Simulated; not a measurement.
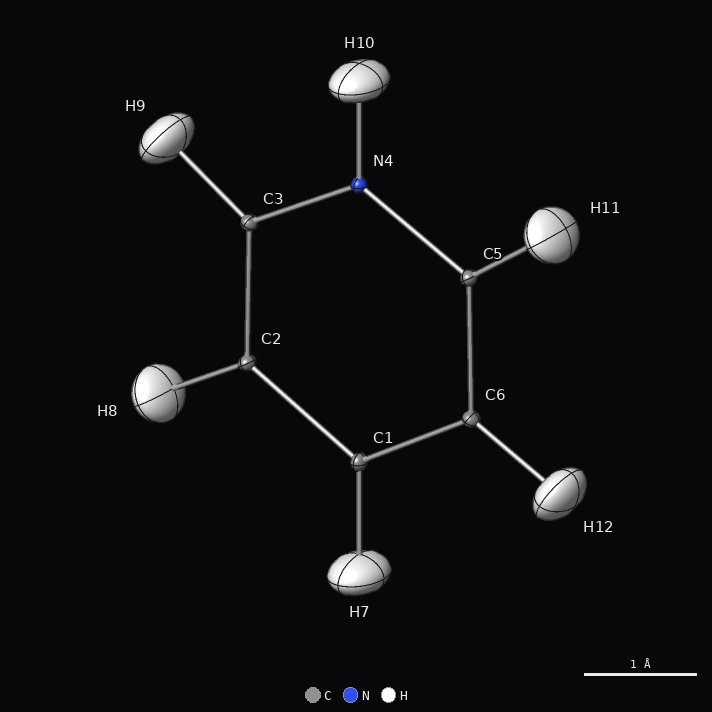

Displacement ellipsoids at the 50 % level, enlarged 1.5 times, from the internal vibrations of the free molecule (harmonic, no overall translation or rotation; no half-axis is drawn under 0.075 Å). State: charge +1, singlet. Vibrations computed with RKS PBE0-D4/def2-TZVP. Temperature: 298 K.

Which atom has the largest mean-square displacement?

H7, with U_eq = 0.0138 Å².

Does H10 move more along its bond or across it?

Across it: the root-mean-square amplitude is 0.074 Å along the bond and up to 0.148 Å across, since bending and torsion are softer than stretching.

List U_eq and the three principal root-mean-square amplitudes for each kind of atom.

| atom | U_eq (Å²) | rms amplitudes (Å) |
| --- | --- | --- |
| C1 | 0.0013 | 0.028, 0.037, 0.042 |
| C2, C6 | 0.0013 | 0.028, 0.036, 0.042 |
| C3, C5 | 0.0012 | 0.027, 0.035, 0.041 |
| N4 | 0.0011 | 0.025, 0.033, 0.038 |
| H7 | 0.0138 | 0.079, 0.114, 0.150 |
| H8, H12 | 0.0133 | 0.078, 0.114, 0.144 |
| H9, H11 | 0.0135 | 0.078, 0.112, 0.148 |
| H10 | 0.0130 | 0.074, 0.107, 0.148 |

Run time: the PBE0-D4/def2-TZVP vibrational analysis behind this (12 atoms in its input) needed 3.9 min (wall time) on one NVIDIA H100 GPU, with 2 threads (processor not recorded). The GPU was shared with other jobs. The program was a development build.
